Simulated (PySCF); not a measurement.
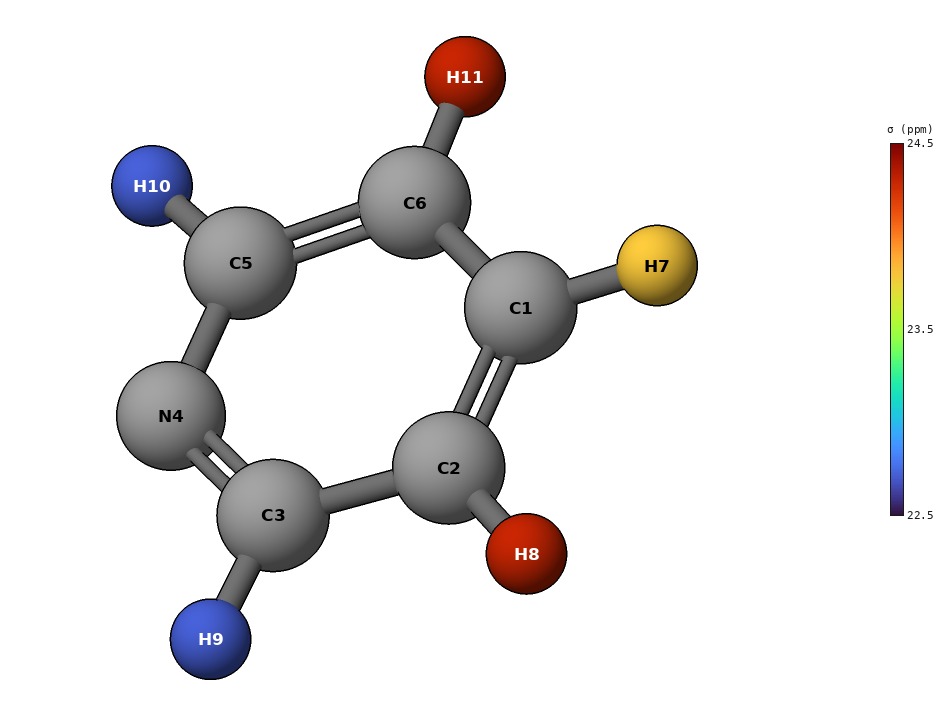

Atoms are coloured by their isotropic NMR shieldings (H only, the others grey). The computed structure is the end point of a GFN2-xTB optimisation. No frequency run is at hand to confirm it as a minimum. Properties computed with GIAO PBE0/pcSseg-1 NMR shielding, non-relativistic, gas phase (PySCF 2.14.0).

List the isotropic NMR shieldings of the H atoms.

| atom | σ (ppm) |
| --- | --- |
| H7 | 23.79 |
| H8 | 24.30 |
| H9 | 22.72 |
| H10 | 22.71 |
| H11 | 24.30 |

Cost: the PBE0/pcSseg-1 NMR shielding run behind this (11 atoms in its input) took 7.5 s on one thread (processor not recorded).
